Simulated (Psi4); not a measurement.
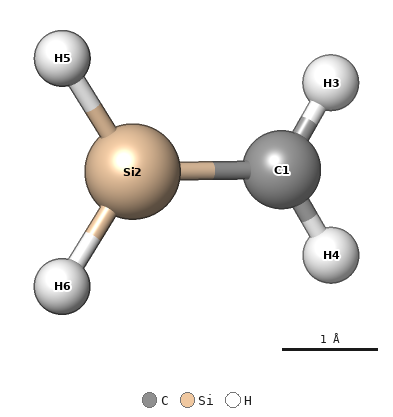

*The structure (ball-and-stick view, seen at a tilt; atoms are numbered from 1 in the order of the input).*

Bond lengths as drawn: C–H 1.08 Å, C–Si 1.75 Å and H–Si 1.46 Å.

Run report: CH₄Si, property calculation

CH₄Si, SMILES C=[SiH2], computed with SCAN/cc-pVDZ, RKS (Psi4 1.11).

The geometry comes from this level: GFN2-xTB.

### Input (ch4si.dat)
```
memory 1600 mb

molecule {
  0 1
  C     -0.738690    -0.547160    -0.265100
  Si     0.611270     0.451760     0.218260
  H     -1.408510    -0.996610     0.448130
  H     -0.962920    -0.758160    -1.296740
  H      0.952980     0.765970     1.600750
  H      1.545870     1.084200    -0.705300
  units angstrom
  symmetry c1
}

set puream true
set scf_type pk
set dft_radial_points 15
set dft_spherical_points 26

e_tot, wfn = energy('scan/cc-pVDZ', return_wfn=True)
oeprop(wfn, 'DIPOLE', 'QUADRUPOLE', 'MULLIKEN_CHARGES', 'LOWDIN_CHARGES')
print_variables()
```

Hardware: 1 thread of Intel Xeon (Granite Rapids), 64 GiB of memory available, shared host.

Launch command:
```bash
psi4 -n 1 ch4si.dat ch4si.out
```

### Log
```
Psi4 1.11 release

   => Loading Basis Set <=

    Name: CC-PVDZ
    Role: ORBITAL
    Keyword: BASIS

         ---------------------------------------------------------
                                   SCF
                              RKS Reference
                        1 Threads,   1525 MiB Core
         ---------------------------------------------------------

  ==> Geometry <==

    Molecular point group: c1
    Full point group: C1

    Geometry (in Angstrom), charge = 0, multiplicity = 1:

       Center              X                  Y                   Z               Mass
    ------------   -----------------  -----------------  -----------------  -----------------
         C           -0.928781571115    -0.687340218724    -0.332638520302    12.000000000000
         SI           0.421178428885     0.311579781276     0.150721479698    27.976926534650
         H           -1.598601571115    -1.136790218724     0.380591479698     1.007825032230
         H           -1.153011571115    -0.898340218724    -1.364278520302     1.007825032230
         H            0.762888428885     0.625789781276     1.533211479698     1.007825032230
         H            1.355778428885     0.944019781276    -0.772838520302     1.007825032230

  Running in c1 symmetry.

  Rotational constants: A =      3.68811  B =      0.47025  C =      0.41707 [cm^-1]
  Rotational constants: A = 110566.71003  B =  14097.75647  C =  12503.50421 [MHz]
  Nuclear repulsion =   50.789467282495202

  Charge       = 0
  Multiplicity = 1
  Electrons    = 24
  Nalpha       = 12
  Nbeta        = 12

  ==> Algorithm <==

  SCF Algorithm Type is PK.
  DIIS enabled.
  MOM disabled.
  Fractional occupation disabled.
  Guess Type is SAD.
  Energy threshold   = 1.00e-06
  Density threshold  = 1.00e-06
  Integral threshold = 1.00e-12

  ==> Primary Basis <==

  Basis Set: CC-PVDZ
    Blend: CC-PVDZ
    Number of shells: 26
    Number of basis functions: 52
    Number of Cartesian functions: 54
    Spherical Harmonics?: true
    Max angular momentum: 2

  ==> DFT Potential <==

   => LibXC <=

    Version 7.1.2

   => Composite Functional: SCAN <=

    Deriv               =              1
    GGA                 =           TRUE
    Meta                =           TRUE

    Exchange Hybrid     =          FALSE
    MP2 Hybrid          =          FALSE

   => Exchange Functionals <=

    1.0000   XC_MGGA_X_SCAN

   => Correlation Functionals <=

    1.0000   XC_MGGA_C_SCAN

   => LibXC Density Thresholds  <==

    XC_MGGA_C_SCAN:  1.00E-15
    XC_MGGA_X_SCAN:  1.00E-15

   => Molecular Quadrature <=

    Radial Scheme          =       TREUTLER
    Pruning Scheme         =           NONE
    Nuclear Scheme         =       TREUTLER

    Blocking Scheme        =         OCTREE
    BS radius alpha        =              1
    Pruning alpha          =              1
    Radial Points          =             15
    Spherical Points       =             26
    Total Points           =           2288
    Total Blocks           =             41
    Max Points             =            122
    Max Functions          =             52
    Weights Tolerance      =       1.00E-15

  ==> Integral Setup <==

  Using in-core PK algorithm.
   Calculation information:
      Number of atoms:                   6
      Number of AO shells:              26
      Number of primitives:             92
      Number of atomic orbitals:        54
      Number of basis functions:        52

      Integral cutoff                 1.00e-12
      Number of threads:                 1

  Performing in-core PK
  Using 1900262 doubles for integral storage.
  We computed 61747 shell quartets total.
  Whereas there are 61776 unique shell quartets.

  ==> DiskJK: Disk-Based J/K Matrices <==

    J tasked:                  Yes
    K tasked:                   No
    wK tasked:                  No
    Memory [MiB]:             1135
    Schwarz Cutoff:          1E-12

  Cached 100.0% of DFT collocation blocks in 0.009 [GiB].

  Minimum eigenvalue in the overlap matrix is 1.4203497061E-02.
  Reciprocal condition number of the overlap matrix is 3.2442927616E-03.
    Using symmetric orthogonalization.

  ==> Pre-Iterations <==

  SCF Guess: Superposition of Atomic Densities via on-the-fly atomic UHF (no occupation information).

   -------------------------
    Irrep   Nso     Nmo
   -------------------------
     A         52      52
   -------------------------
    Total      52      52
   -------------------------

  ==> Iterations <==

                        Total Energy        Delta E     RMS |[F,P]|

   @RKS iter SAD:  -329.52104840377910   -3.29521e+02   0.00000e+00
   @RKS iter   1:  -329.54281480316592   -2.17664e-02   1.65991e-02 ADIIS/DIIS
   @RKS iter   2:  -328.47251275055152    1.07030e+00   2.42758e-02 ADIIS/DIIS
   @RKS iter   3:  -329.95894461013364   -1.48643e+00   2.63375e-03 ADIIS/DIIS
   @RKS iter   4:  -329.96906833728178   -1.01237e-02   2.12264e-03 ADIIS/DIIS
   @RKS iter   5:  -329.98025124298533   -1.11829e-02   2.62197e-04 ADIIS/DIIS
   @RKS iter   6:  -329.98038983041238   -1.38587e-04   5.98872e-05 DIIS
   @RKS iter   7:  -329.98039565538130   -5.82497e-06   3.77813e-05 DIIS
   @RKS iter   8:  -329.98039849421662   -2.83884e-06   3.84169e-06 DIIS
   @RKS iter   9:  -329.98039851955139   -2.53348e-08   1.54264e-06 DIIS
   @RKS iter  10:  -329.98039852465405   -5.10266e-09   2.13264e-07 DIIS
  Energy and wave function converged.

  ==> Post-Iterations <==

   Electrons on quadrature grid:
      Ntotal   =   24.0168278819 ; deviation = 1.683e-02

    Orbital Energies [Eh]
    ---------------------

    Doubly Occupied:

       1A    -65.867850     2A    -10.032385     3A     -5.183330
       4A     -3.557287     5A     -3.548412     6A     -3.547728
       7A     -0.638045     8A     -0.484384     9A     -0.383814
      10A     -0.335529    11A     -0.328792    12A     -0.210073

    Virtual:

      13A     -0.069115    14A      0.027345    15A      0.055873
      16A      0.068877    17A      0.139382    18A      0.172616
      19A      0.234552    20A      0.276196    21A      0.317837
      22A      0.326552    23A      0.365656    24A      0.404677
      25A      0.423957    26A      0.479133    27A      0.497294
      28A      0.548467    29A      0.637439    30A      0.652677
      31A      0.670603    32A      0.736590    33A      0.818304
      34A      0.902338    35A      0.973417    36A      0.980014
      37A      1.306223    38A      1.388281    39A      1.441525
      40A      1.462977    41A      1.473480    42A      1.561646
      43A      1.637386    44A      1.708227    45A      1.796439
      46A      1.868439    47A      1.907172    48A      1.923569
      49A      2.114712    50A      2.154509    51A      2.552206
      52A      2.612527

    Final Occupation by Irrep:
              A
    DOCC [    12 ]
    NA   [    12 ]
    NB   [    12 ]

  @RKS Final Energy:  -329.98039852465405

   => Energetics <=

    Nuclear Repulsion Energy =             50.7894672824952025
    One-Electron Energy =                -555.4100838744996054
    Two-Electron Energy =                 202.4713185157203270
    DFT Exchange-Correlation Energy =     -27.8311004483699769
    Empirical Dispersion Energy =           0.0000000000000000
    VV10 Nonlocal Energy =                  0.0000000000000000
    Total Energy =                       -329.9803985246540492

Computation Completed

Properties will be evaluated at   0.000000,   0.000000,   0.000000 [a0]

Properties computed using the SCF density matrix

 Multipole Moments:

 ------------------------------------------------------------------------------------
     Multipole            Electronic (a.u.)      Nuclear  (a.u.)        Total (a.u.)
 ------------------------------------------------------------------------------------

 L = 1.  Multiply by 2.5417464519 to convert [e a0] to [Debye]
 Dipole X            :          0.7935845           -0.5841856            0.2093989
 Dipole Y            :          0.5844380           -0.4294313            0.1550067
 Dipole Z            :          0.2807534           -0.2060642            0.0746892
 Magnitude           :                                                    0.2710230

 ------------------------------------------------------------------------------------

	total time  =          1 seconds =       0.02 minutes

Properties will be evaluated at   0.000000,   0.000000,   0.000000 [a0]
OEProp: No title given, name of density matrix used for the following properties is 'SCF density'

 Multipole Moments:

 ------------------------------------------------------------------------------------
     Multipole            Electronic (a.u.)      Nuclear  (a.u.)        Total (a.u.)
 ------------------------------------------------------------------------------------

 L = 1.  Multiply by 2.5417464519 to convert [e a0] to [Debye]
 Dipole X            :          0.7935845           -0.5841856            0.2093989
 Dipole Y            :          0.5844380           -0.4294313            0.1550067
 Dipole Z            :          0.2807534           -0.2060642            0.0746892
 Magnitude           :                                                    0.2710230

 L = 2.  Multiply by 1.3450342976 to convert [e a0^2] to [Debye ang]
 Quadrupole XX       :        -65.2954873           49.8677262          -15.4277611
 Quadrupole XY       :        -35.7802501           36.7031324            0.9228823
 Quadrupole XZ       :        -13.6227711           13.6732728            0.0505017
 Quadrupole YY       :        -43.0858040           27.0538881          -16.0319159
 Quadrupole YZ       :        -10.7865036           10.8992703            0.1127667
 Quadrupole ZZ       :        -36.2994443           21.1980208          -15.1014235
 Traceless XX        :        -17.0685755           17.1611812            0.0926057
 Traceless YY        :          5.1411079           -5.6526569           -0.5115491
 Traceless ZZ        :         11.9274676          -11.5085242            0.4189433

 ------------------------------------------------------------------------------------
  Mulliken Charges: (a.u.)
   Center  Symbol    Alpha    Beta     Spin     Total
       1     C     3.14914  3.14914  0.00000 -0.29827
       2    SI     6.88992  6.88992  0.00000  0.22017
       3     H     0.46897  0.46897  0.00000  0.06206
       4     H     0.46888  0.46888  0.00000  0.06224
       5     H     0.51162  0.51162  0.00000 -0.02324
       6     H     0.51148  0.51148  0.00000 -0.02296

   Total alpha = 12.00000, Total beta = 12.00000, Total charge =  0.00000

  Lowdin Charges: (a.u.)
   Center  Symbol    Alpha    Beta     Spin     Total
       1     C     3.12980  3.12980  0.00000 -0.25960
       2    SI     6.84088  6.84088  0.00000  0.31824
       3     H     0.48537  0.48537  0.00000  0.02926
       4     H     0.48540  0.48540  0.00000  0.02920
       5     H     0.52929  0.52929  0.00000 -0.05858
       6     H     0.52927  0.52927  0.00000 -0.05854

  Total alpha = 12.00000, Total beta = 12.00000, Total charge =  0.00000

  Variable Map:
  ----------------------------------------------------------------------------
  "CURRENT ENERGY"              =>    -329.980398524654
  "CURRENT REFERENCE ENERGY"    =>    -329.980398524654
  "DD SOLVATION ENERGY"         =>       0.000000000000
  "DFT FUNCTIONAL TOTAL ENERGY" =>    -329.980398524654
  "DFT TOTAL ENERGY"            =>    -329.980398524654
  "DFT VV10 ENERGY"             =>       0.000000000000
  "DFT XC ENERGY"               =>     -27.831100448370
  "GRID ELECTRONS ALPHA"        =>      12.008413940968
  "GRID ELECTRONS BETA"         =>      12.008413940968
  "GRID ELECTRONS TOTAL"        =>      24.016827881936
  "NUCLEAR REPULSION ENERGY"    =>      50.789467282495
  "ONE-ELECTRON ENERGY"         =>    -555.410083874500
  "PCM POLARIZATION ENERGY"     =>       0.000000000000
  "PE ENERGY"                   =>       0.000000000000
  "SCF ITERATION ENERGY"        =>    -329.980398524654
  "SCF ITERATIONS"              =>      10.000000000000
  "SCF TOTAL ENERGY"            =>    -329.980398524654
  "TWO-ELECTRON ENERGY"         =>     202.471318515720
  "XC GRID RADIAL POINTS"       =>      15.000000000000
  "XC GRID SPHERICAL POINTS"    =>      26.000000000000
  "XC GRID TOTAL POINTS"        =>    2288.000000000000

  Array Variable Map:
  ----------------------------------------------------------------------------
  "CURRENT DIPOLE"              =>       0.209398872537 ... 0.074689177753 1 by 3
  "DIPOLE"                      =>       0.209398872537 ... 0.074689177753 1 by 3
  "QUADRUPOLE"                  =>     -15.427761129644 ... -15.101423500769 1 by 6
  "SCF DIPOLE"                  =>       0.209398872537 ... 0.074689177753 1 by 3
  "SCF TOTAL ENERGIES"          =>    -329.521048403779 ... -329.980398524654 1 by 11

    Psi4 run time: 0:00:01.14
```

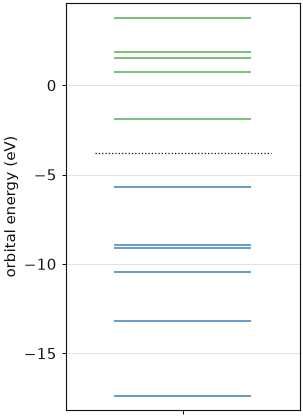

*Orbital energies near the frontier; the dotted line parts filled from empty levels, and levels within 0.02 eV of each other stand side by side.*

Highest filled −5.72 eV, lowest empty −1.88 eV, 3.84 eV apart.

### Summary

```json
{"quantity": "outcome", "value": "converged"}
{"quantity": "total energy", "value": "−329.980399 hartree"}
{"quantity": "basis functions", "value": "52"}
{"quantity": "HOMO", "value": "−5.72 eV"}
{"quantity": "LUMO", "value": "−1.88 eV"}
{"quantity": "dipole moment", "value": "0.69 D"}
{"quantity": "wall time", "value": "1.9 s"}
{"quantity": "peak memory", "value": "0.29 GiB"}
```

### Notes

These settings are looser than, or depart from, a standard set-up, so the numbers are not reference values for this system.
